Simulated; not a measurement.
**Molecular dynamics of H$_{9}$O$_{4}$F (part 1 of 2)**

System: H$_{9}$O$_{4}$F (disordered cell, 14 atoms in the cell).
Method: DFT PBEsol, scalar-relativistic, plane waves, PAW, no spin polarisation.

It belongs to a series of runs on one base structure; here: dynamics from the start. Figures and captions count atoms from 1; the log counts them from 0 in places.

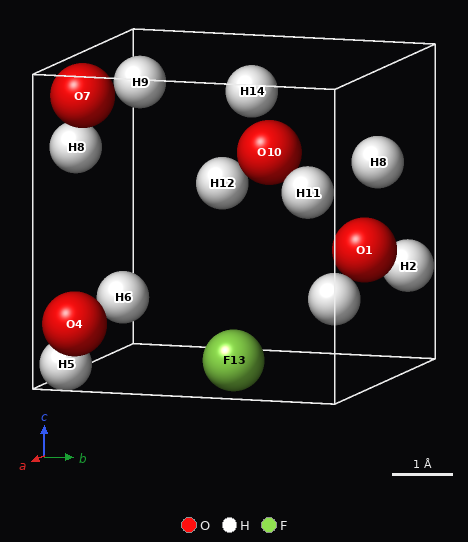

The structure as given in the input (spheres-only view of the cell of the calculation, seen slightly off an axis; bonded neighbours outside the cell are drawn too; atoms are numbered from 1 in the order of the input).

Input:
```yaml
accuracy: low
crystal:
  lattice:
    - [5.360108, 0.0, 0.0]
    - [0.0, 5.360108, 0.0]
    - [0.0, 0.0, 5.360108]
  atoms:
    - { symbol: O, position: [0.33848463, 0.87857748, 0.3887038] }
    - { symbol: H, position: [0.18796829, 0.97146479, 0.32191329] }
    - { symbol: H, position: [0.4160521, 0.80417082, 0.24004449] }
    - { symbol: O, position: [0.95743138, 0.12448344, 0.20702037] }
    - { symbol: H, position: [0.85911157, 0.06228409, 0.06110518] }
    - { symbol: H, position: [0.84860764, 0.24827867, 0.28187996] }
    - { symbol: O, position: [0.60013336, 0.03230868, 0.87656588] }
    - { symbol: H, position: [0.55300328, -0.00638172, 0.70423501] }
    - { symbol: H, position: [0.52746791, 0.19772345, 0.91703921] }
    - { symbol: O, position: [0.18582269, 0.51261383, 0.65889759] }
    - { symbol: H, position: [0.24332083, 0.65873413, 0.54692417] }
    - { symbol: H, position: [0.20654169, 0.36355109, 0.55705471] }
    - { symbol: F, position: [0.42989134, 0.47523363, 1.0315135] }
    - { symbol: H, position: [0.31885849, 0.49856524, 0.87171414] }
basis:
  ecutwfc: 420.0
kpoints:
  mp_grid: { grid: [1, 1, 1] }
hamiltonian:
  xc: pbesol
scf:
  occupations: { method: fermi_dirac, width: 0.02 }
  lower_state_search: "off"
md:
  timestep: 0.5
  n_steps: 300
  ensemble: nvt_langevin
  temperature: 1500.0
  initial_velocities: maxwell_boltzmann
  seed: 673964
  friction: 0.02
```

Hardware: 1 thread of Arm Neoverse V1, 24 GiB of memory available, shared host.

Launched with:
```bash
dft run input.yaml --threads 1 --pin off --max-ram 3072MiB --backend cpu --events-out ev --progress --plain --runs-dir out
```

What the program printed:
```
Warning: md: disabling space-group detection — thermal motion breaks the input geometry's symmetry, so no spatial operation reduces the k-mesh or symmetrises the density; time reversal is kept, so that k and −k are solved as one point where they differ and the mesh holds both, and exact exchange and, on two spinor components, a DFT+U term hold to it where the run has them: on two components no moment then forms, and a state that bears one, which a typed moment (crystal.atoms[].spin; refused beside efield: under a hybrid functional) reaches, can lie lower, under hf by electronvolts; crystal.symmetry.detect: false (a key that needs symmetry detection or time reversal refuses this as the deck is read) with time_reversal: false beside it drops time reversal too
Engine: dft, aarch64-unknown-linux-gnu
Pseudopotentials: kind: paw
Pseudopotential: O, paw, valence charge 6, recommended cutoff 420 eV (normal), O.paw
Pseudopotential: H, paw, valence charge 1, recommended cutoff 420 eV (normal), H.paw
Pseudopotential: F, paw, valence charge 7, recommended cutoff 420 eV (normal), F.paw
Functional definition: PBEsol
  exchange = pbesol_x
  correlation = pbesol_c
Crystal: 14 atoms, lattice volume = 154.000 Å³
Basis set: ecut = 420 eV, 2969 PW (Γ), exchange–correlation on 72×72×72 points (8 copies of the dense FFT grid, shifted against one another)
Bands: 34, of which v1, the nominal top of the filled ones, is band 20 counted from 1 (19 counted from 0)
Symmetry: 1 space group operations
k-points: 1
Non-local potential: O, projectors of the file, l = 0: 2, l = 1: 2, l = 2: 1
Non-local potential: H, projectors of the file, l = 0: 2, l = 1: 1
Non-local potential: F, projectors of the file, l = 0: 2, l = 1: 2, l = 2: 1
PAW form: soft (Blöchl's): semilocal exchange-correlation on the pseudo side does not see the compensation charge
PAW frozen core: O, regenerated for the run's functional, and the local potential with it (the file was generated under x = pbe(κ = 0.804, μ = 0.2195149727645171), c = pbe(β = 0.06672455060314922))
PAW frozen core: F, regenerated for the run's functional, and the local potential with it (the file was generated under x = pbe(κ = 0.804, μ = 0.2195149727645171), c = pbe(β = 0.06672455060314922))
PAW one-centre angular grid: O, 110 points (default); XC on 64 Gauss nodes
PAW one-centre angular grid: H, 110 points (default); XC on 64 Gauss nodes
PAW one-centre angular grid: F, 110 points (default); XC on 64 Gauss nodes
Initial density: superposition of atomic densities (neutral atoms: chi_scale 0, normalization atom), corrected by the library's trained network
Initial wavefunctions: pseudopotential atomic-orbital guess
Functional: x = pbesol(κ = 0.804, μ = 0.12345679012345678), c = pbesol(β = 0.046)
SCF iter   1: F=—  HF=-3187.024307 eV  |F-HF|=—  |Δ(HF+E_count)|=         —  Δρ=5.23e-3  dr2=2.50e-2  ethr=1.77e-3  ⟨swp⟩=6.0  Hψ=167  notcnv=0
preconditioner: auto → Resta (q_TF=auto, 2.179 Å⁻¹)  ε∞=2.1  [insulator: Δε(μ)=5.134 eV  Ē_g=18.108 eV  σ=0.020 eV  W_gap=1.00  n_scr=26 (ndim 8)  ℏωp=18.9 eV  f_vac=0.322  D(μ)=0.00/eV (n_scr^D=0)  ε∞_Penn≈2.1]
SCF iter   2: F=—  HF=-3187.019874 eV  |F-HF|=—  |Δ(HF+E_count)|=   4.43e-3  Δρ=2.04e-3  dr2=5.05e-3  ethr=6.25e-5  ⟨swp⟩=3.0  Hψ=69  notcnv=0  defer=7
SCF iter   3: F=—  HF=-3187.020565 eV  |F-HF|=—  |Δ(HF+E_count)|=   6.91e-4  Δρ=9.24e-4  dr2=1.20e-3  ethr=1.26e-5  ⟨swp⟩=2.0  Hψ=49  notcnv=0  defer=7
SCF iter   4: F=—  HF=-3187.020755 eV  |F-HF|=—  |Δ(HF+E_count)|=   1.90e-4  Δρ=1.72e-4  dr2=5.53e-5  ethr=3.00e-6  ⟨swp⟩=2.0  Hψ=49  notcnv=0  defer=7
SCF iter   5: F=—  HF=-3187.020907 eV  |F-HF|=—  |Δ(HF+E_count)|=   1.51e-4  Δρ=1.04e-4  dr2=1.25e-5  ethr=1.38e-7  ⟨swp⟩=2.0  Hψ=50  notcnv=0  defer=7
SCF iter   6: F=—  HF=-3187.020917 eV  |F-HF|=—  |Δ(HF+E_count)|=   1.06e-5  Δρ=4.11e-5  dr2=1.83e-6  ethr=3.13e-8  ⟨swp⟩=3.0  Hψ=63  notcnv=0  defer=7
SCF iter   7: F=—  HF=-3187.020917 eV  |F-HF|=—  |Δ(HF+E_count)|=   4.73e-7  Δρ=7.88e-6  dr2=8.86e-8  ethr=4.59e-9  ⟨swp⟩=2.0  Hψ=41  notcnv=0  defer=7
SCF iter   8: F=—  HF=-3187.020917 eV  |F-HF|=—  |Δ(HF+E_count)|=   5.17e-9  Δρ=5.17e-6  dr2=2.64e-8  ethr=3.50e-11  ⟨swp⟩=5.0  Hψ=108  notcnv=0
SCF iter   9: F=-3187.020917 eV  HF=-3187.020917 eV  |F-HF|=3.88e-10  |Δ(HF+E_count)|=   6.91e-9  Δρ=1.04e-6  dr2=1.21e-9  ethr=3.50e-11  ⟨swp⟩=5.0  Hψ=103  notcnv=0
SCF 1 converged in 9 iterations: F = -3187.020917 eV  dr2 = 1.21e-9
  greatest PAW one-centre occupation: 0.927 electrons in one spin orbital (limit 2), on the F atom at site 12 (counted from 0), in its partial waves of l = 0
md step     0: t =     0.00 fs  T =  1392.9 K  F+E_penalty+E_count = -3187.02091663 eV  E_kin = 2.520570 eV  (9 SCF iters)
Initial density: handed on by an earlier stage of this run
Initial wavefunctions: those handed on with the density
iter 1 solved again at ethr=4.07e-5 eV; its pass at ethr=3.10e-3 eV (dr2=1.63e-2 eV) is discarded
SCF iter   1: F=—  HF=-3186.961370 eV  |F-HF|=—  |Δ(HF+E_count)|=         —  Δρ=4.85e-3  dr2=1.73e-2  ethr=4.07e-5  ⟨swp⟩=4.0  Hψ=195  notcnv=0
preconditioner: auto → Resta (q_TF=auto, 2.179 Å⁻¹)  ε∞=2.1  [insulator: Δε(μ)=5.041 eV  Ē_g=18.069 eV  σ=0.020 eV  W_gap=1.00  n_scr=26 (ndim 8)  ℏωp=18.9 eV  f_vac=0.328  D(μ)=0.00/eV (n_scr^D=0)  ε∞_Penn≈2.1]
SCF iter   2: F=—  HF=-3186.957967 eV  |F-HF|=—  |Δ(HF+E_count)|=   3.40e-3  Δρ=2.32e-3  dr2=3.13e-3  ethr=4.07e-5  ⟨swp⟩=4.0  Hψ=67  notcnv=0
SCF iter   3: F=—  HF=-3186.957832 eV  |F-HF|=—  |Δ(HF+E_count)|=   1.35e-4  Δρ=8.35e-4  dr2=7.06e-4  ethr=7.82e-6  ⟨swp⟩=2.0  Hψ=63  notcnv=0
SCF iter   4: F=—  HF=-3186.957745 eV  |F-HF|=—  |Δ(HF+E_count)|=   8.69e-5  Δρ=1.67e-4  dr2=4.35e-5  ethr=1.77e-6  ⟨swp⟩=3.0  Hψ=61  notcnv=0
SCF iter   5: F=—  HF=-3186.957879 eV  |F-HF|=—  |Δ(HF+E_count)|=   1.34e-4  Δρ=9.36e-5  dr2=1.03e-5  ethr=1.09e-7  ⟨swp⟩=2.0  Hψ=46  notcnv=0
SCF iter   6: F=—  HF=-3186.957886 eV  |F-HF|=—  |Δ(HF+E_count)|=   7.62e-6  Δρ=2.26e-5  dr2=6.68e-7  ethr=2.58e-8  ⟨swp⟩=2.0  Hψ=47  notcnv=0
SCF iter   7: F=—  HF=-3186.957887 eV  |F-HF|=—  |Δ(HF+E_count)|=   3.19e-7  Δρ=6.98e-6  dr2=6.30e-8  ethr=1.67e-9  ⟨swp⟩=2.0  Hψ=49  notcnv=0
SCF iter   8: F=-3186.957887 eV  HF=-3186.957887 eV  |F-HF|=5.87e-9  |Δ(HF+E_count)|=   3.10e-9  Δρ=2.75e-6  dr2=8.42e-9  ethr=3.50e-11  ⟨swp⟩=5.0  Hψ=107  notcnv=0
SCF 2 converged in 8 iterations: F = -3186.957887 eV  dr2 = 8.42e-9
md step     1: t =     0.50 fs  T =  1392.7 K  F+E_penalty+E_count = -3186.95788656 eV  E_kin = 2.520301 eV  (8 SCF iters)
[... from here on the SCF iterations and repeated set-up lines of each step are left out, up to the last step ...]
md step     2: t =     1.00 fs  T =  1276.0 K  F+E_penalty+E_count = -3186.77108712 eV  E_kin = 2.309041 eV  (8 SCF iters)
md step     3: t =     1.50 fs  T =  1166.1 K  F+E_penalty+E_count = -3186.51479982 eV  E_kin = 2.110301 eV  (8 SCF iters)
md step     4: t =     2.00 fs  T =  1092.9 K  F+E_penalty+E_count = -3186.26020349 eV  E_kin = 1.977810 eV  (8 SCF iters)
md step     5: t =     2.50 fs  T =  1066.8 K  F+E_penalty+E_count = -3186.07659226 eV  E_kin = 1.930548 eV  (7 SCF iters)
md step     6: t =     3.00 fs  T =  1054.9 K  F+E_penalty+E_count = -3186.00018473 eV  E_kin = 1.909056 eV  (7 SCF iters)
md step     7: t =     3.50 fs  T =  1096.8 K  F+E_penalty+E_count = -3185.99926358 eV  E_kin = 1.984884 eV  (7 SCF iters)
md step     8: t =     4.00 fs  T =  1194.4 K  F+E_penalty+E_count = -3186.03145092 eV  E_kin = 2.161506 eV  (6 SCF iters)
md step     9: t =     4.50 fs  T =  1336.3 K  F+E_penalty+E_count = -3186.06166686 eV  E_kin = 2.418158 eV  (7 SCF iters)
md step    10: t =     5.00 fs  T =  1239.8 K  F+E_penalty+E_count = -3186.04249677 eV  E_kin = 2.243620 eV  (8 SCF iters)
md step    11: t =     5.50 fs  T =  1124.9 K  F+E_penalty+E_count = -3185.95261309 eV  E_kin = 2.035643 eV  (7 SCF iters)
md step    12: t =     6.00 fs  T =  1034.8 K  F+E_penalty+E_count = -3185.80023687 eV  E_kin = 1.872600 eV  (6 SCF iters)
md step    13: t =     6.50 fs  T =   997.0 K  F+E_penalty+E_count = -3185.64872050 eV  E_kin = 1.804136 eV  (7 SCF iters)
md step    14: t =     7.00 fs  T =   982.4 K  F+E_penalty+E_count = -3185.58814823 eV  E_kin = 1.777845 eV  (6 SCF iters)
md step    15: t =     7.50 fs  T =  1059.3 K  F+E_penalty+E_count = -3185.64796869 eV  E_kin = 1.916933 eV  (7 SCF iters)
md step    16: t =     8.00 fs  T =  1186.7 K  F+E_penalty+E_count = -3185.79555635 eV  E_kin = 2.147473 eV  (6 SCF iters)
md step    17: t =     8.50 fs  T =  1168.1 K  F+E_penalty+E_count = -3185.94027274 eV  E_kin = 2.113917 eV  (6 SCF iters)
md step    18: t =     9.00 fs  T =  1249.4 K  F+E_penalty+E_count = -3186.01991214 eV  E_kin = 2.260916 eV  (6 SCF iters)
md step    19: t =     9.50 fs  T =  1288.6 K  F+E_penalty+E_count = -3186.02617405 eV  E_kin = 2.331952 eV  (7 SCF iters)
md step    20: t =    10.00 fs  T =  1274.4 K  F+E_penalty+E_count = -3185.99155446 eV  E_kin = 2.306267 eV  (8 SCF iters)
md step    21: t =    10.50 fs  T =  1319.8 K  F+E_penalty+E_count = -3185.97761225 eV  E_kin = 2.388280 eV  (7 SCF iters)
md step    22: t =    11.00 fs  T =  1377.3 K  F+E_penalty+E_count = -3186.01693020 eV  E_kin = 2.492489 eV  (6 SCF iters)
md step    23: t =    11.50 fs  T =  1437.4 K  F+E_penalty+E_count = -3186.09736081 eV  E_kin = 2.601102 eV  (7 SCF iters)
md step    24: t =    12.00 fs  T =  1422.9 K  F+E_penalty+E_count = -3186.18508334 eV  E_kin = 2.574942 eV  (6 SCF iters)
md step    25: t =    12.50 fs  T =  1331.2 K  F+E_penalty+E_count = -3186.22519890 eV  E_kin = 2.408938 eV  (6 SCF iters)
md step    26: t =    13.00 fs  T =  1316.0 K  F+E_penalty+E_count = -3186.16937088 eV  E_kin = 2.381414 eV  (7 SCF iters)
md step    27: t =    13.50 fs  T =  1170.7 K  F+E_penalty+E_count = -3186.02219570 eV  E_kin = 2.118462 eV  (6 SCF iters)
md step    28: t =    14.00 fs  T =  1067.3 K  F+E_penalty+E_count = -3185.82396825 eV  E_kin = 1.931379 eV  (7 SCF iters)
md step    29: t =    14.50 fs  T =   991.7 K  F+E_penalty+E_count = -3185.64301694 eV  E_kin = 1.794556 eV  (7 SCF iters)
md step    30: t =    15.00 fs  T =   926.7 K  F+E_penalty+E_count = -3185.53831890 eV  E_kin = 1.677006 eV  (8 SCF iters)
md step    31: t =    15.50 fs  T =   930.0 K  F+E_penalty+E_count = -3185.49441388 eV  E_kin = 1.683019 eV  (6 SCF iters)
md step    32: t =    16.00 fs  T =   924.0 K  F+E_penalty+E_count = -3185.51287806 eV  E_kin = 1.672158 eV  (7 SCF iters)
md step    33: t =    16.50 fs  T =   995.0 K  F+E_penalty+E_count = -3185.59254817 eV  E_kin = 1.800576 eV  (7 SCF iters)
md step    34: t =    17.00 fs  T =  1111.8 K  F+E_penalty+E_count = -3185.69350930 eV  E_kin = 2.012011 eV  (7 SCF iters)
md step    35: t =    17.50 fs  T =  1180.6 K  F+E_penalty+E_count = -3185.78204781 eV  E_kin = 2.136537 eV  (7 SCF iters)
md step    36: t =    18.00 fs  T =  1220.6 K  F+E_penalty+E_count = -3185.81531567 eV  E_kin = 2.208900 eV  (6 SCF iters)
md step    37: t =    18.50 fs  T =  1159.9 K  F+E_penalty+E_count = -3185.76830583 eV  E_kin = 2.099073 eV  (7 SCF iters)
md step    38: t =    19.00 fs  T =  1214.0 K  F+E_penalty+E_count = -3185.64703801 eV  E_kin = 2.196827 eV  (7 SCF iters)
md step    39: t =    19.50 fs  T =  1275.5 K  F+E_penalty+E_count = -3185.47802778 eV  E_kin = 2.308108 eV  (6 SCF iters)
md step    40: t =    20.00 fs  T =  1168.0 K  F+E_penalty+E_count = -3185.32545133 eV  E_kin = 2.113625 eV  (8 SCF iters)
md step    41: t =    20.50 fs  T =  1095.2 K  F+E_penalty+E_count = -3185.26896505 eV  E_kin = 1.981910 eV  (6 SCF iters)
md step    42: t =    21.00 fs  T =  1067.6 K  F+E_penalty+E_count = -3185.34700729 eV  E_kin = 1.932011 eV  (6 SCF iters)
md step    43: t =    21.50 fs  T =  1156.0 K  F+E_penalty+E_count = -3185.51342067 eV  E_kin = 2.091888 eV  (6 SCF iters)
md step    44: t =    22.00 fs  T =  1186.1 K  F+E_penalty+E_count = -3185.67749328 eV  E_kin = 2.146481 eV  (7 SCF iters)
md step    45: t =    22.50 fs  T =  1116.5 K  F+E_penalty+E_count = -3185.76719717 eV  E_kin = 2.020524 eV  (7 SCF iters)
md step    46: t =    23.00 fs  T =  1170.8 K  F+E_penalty+E_count = -3185.77235117 eV  E_kin = 2.118661 eV  (7 SCF iters)
md step    47: t =    23.50 fs  T =  1145.1 K  F+E_penalty+E_count = -3185.73225322 eV  E_kin = 2.072308 eV  (7 SCF iters)
md step    48: t =    24.00 fs  T =  1180.7 K  F+E_penalty+E_count = -3185.65328279 eV  E_kin = 2.136690 eV  (7 SCF iters)
md step    49: t =    24.50 fs  T =  1067.5 K  F+E_penalty+E_count = -3185.50755732 eV  E_kin = 1.931873 eV  (7 SCF iters)
md step    50: t =    25.00 fs  T =   901.5 K  F+E_penalty+E_count = -3185.32047376 eV  E_kin = 1.631452 eV  (8 SCF iters)
md step    51: t =    25.50 fs  T =   852.6 K  F+E_penalty+E_count = -3185.16768592 eV  E_kin = 1.542860 eV  (7 SCF iters)
md step    52: t =    26.00 fs  T =   815.8 K  F+E_penalty+E_count = -3185.15817486 eV  E_kin = 1.476275 eV  (7 SCF iters)
md step    53: t =    26.50 fs  T =   919.5 K  F+E_penalty+E_count = -3185.31491865 eV  E_kin = 1.663927 eV  (7 SCF iters)
md step    54: t =    27.00 fs  T =   992.3 K  F+E_penalty+E_count = -3185.50275461 eV  E_kin = 1.795624 eV  (7 SCF iters)
md step    55: t =    27.50 fs  T =  1058.0 K  F+E_penalty+E_count = -3185.60413525 eV  E_kin = 1.914533 eV  (7 SCF iters)
md step    56: t =    28.00 fs  T =  1095.1 K  F+E_penalty+E_count = -3185.57408587 eV  E_kin = 1.981771 eV  (7 SCF iters)
md step    57: t =    28.50 fs  T =  1125.4 K  F+E_penalty+E_count = -3185.43484251 eV  E_kin = 2.036518 eV  (7 SCF iters)
md step    58: t =    29.00 fs  T =  1024.6 K  F+E_penalty+E_count = -3185.21989835 eV  E_kin = 1.854116 eV  (7 SCF iters)
md step    59: t =    29.50 fs  T =   926.6 K  F+E_penalty+E_count = -3185.02102519 eV  E_kin = 1.676842 eV  (7 SCF iters)
md step    60: t =    30.00 fs  T =   875.6 K  F+E_penalty+E_count = -3184.93982225 eV  E_kin = 1.584608 eV  (8 SCF iters)
md step    61: t =    30.50 fs  T =   956.9 K  F+E_penalty+E_count = -3185.01133585 eV  E_kin = 1.731674 eV  (7 SCF iters)
md step    62: t =    31.00 fs  T =   972.5 K  F+E_penalty+E_count = -3185.15911841 eV  E_kin = 1.759923 eV  (6 SCF iters)
md step    63: t =    31.50 fs  T =  1113.1 K  F+E_penalty+E_count = -3185.28928852 eV  E_kin = 2.014287 eV  (6 SCF iters)
md step    64: t =    32.00 fs  T =  1170.5 K  F+E_penalty+E_count = -3185.39336308 eV  E_kin = 2.118243 eV  (6 SCF iters)
md step    65: t =    32.50 fs  T =  1191.5 K  F+E_penalty+E_count = -3185.48284926 eV  E_kin = 2.156121 eV  (7 SCF iters)
```

The PBEsol dynamics run behind this (14 atoms in its input) needed 3.2 min of wall time on one thread of Arm Neoverse V1. The machine was shared, so the time is rough. The program was a development build.
